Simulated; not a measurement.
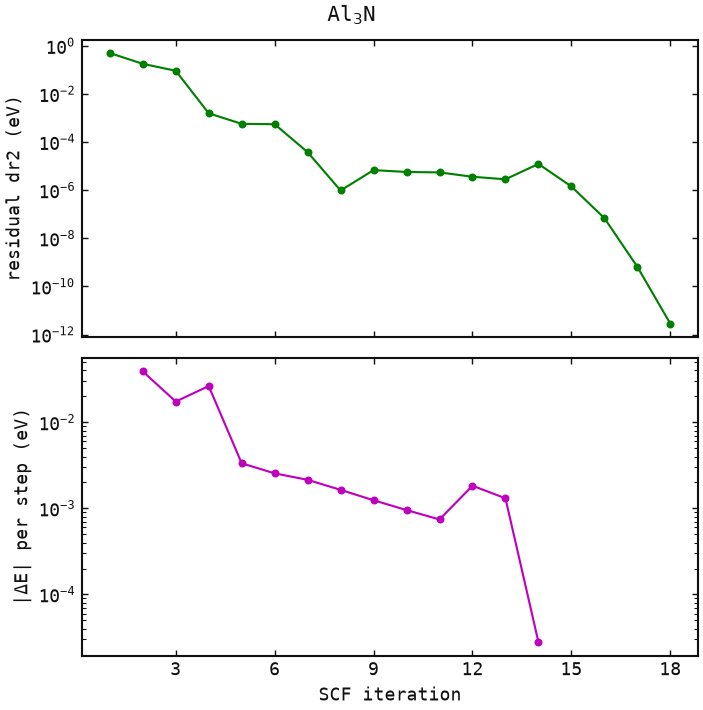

The plot shows the SCF iterations of a calculation: density residual dr2, step-to-step change of the Harris–Foulkes energy. Energy differences below 3 × 10⁻⁶ eV aren't drawn. dr2 is the charge part; the magnetisation has a residual of its own.

Program: an electronic-structure code.

```
crystal:
  lattice:
    - [0.0, 3.1000280203, 3.1000280203]
    - [3.1000280203, 0.0, 3.1000280203]
    - [3.1000280203, 3.1000280203, 0.0]
  atoms:
    - { symbol: Al, position: [0.5, 0.5, 0.5] }
    - { symbol: Al, position: [0.25, 0.25, 0.25] }
    - { symbol: Al, position: [0.75, 0.75, 0.75] }
    - { symbol: "N", position: [0.0, 0.0, 0.0], spin: 1.0 }
basis:
  ecutwfc: 420
kpoints:
  mp_grid: { grid: [6, 6, 6] }
hamiltonian:
  xc: pbe
scf:
  occupations: { method: gaussian, width: 0.1 }
  lower_state_search: "off"
output:
  forces: true
  stress: true
  eigenvalues: true
  populations: true
magnetization:
  spin_polarized: true
```

Command:
```bash
dft run input.yaml --threads 1 --pin off --max-ram 2560MiB --backend cpu --events-out ev --progress --plain --runs-dir out
```

How did this run end?

It converged, after 18 iterations. The residual falls unevenly and jumps up by a factor of two or more twice on the way down. The program keeps the magnetisation out of the quasi-Newton mixer until iteration 10 and then restarts the mixer with it. The program put off closing at iteration 16, as the moment had not settled.

Read the residual at the first and at the last step drawn.

It starts near 0.5 and ends near 3 × 10⁻¹² eV.

Time and hardware: the PBE single point behind this (4 atoms in its input) took 1.6 s of wall time on one thread of Intel Xeon 6975P-C (Granite Rapids), with a peak memory of 0.32 GiB. The host was shared with other jobs. The program was a development build.
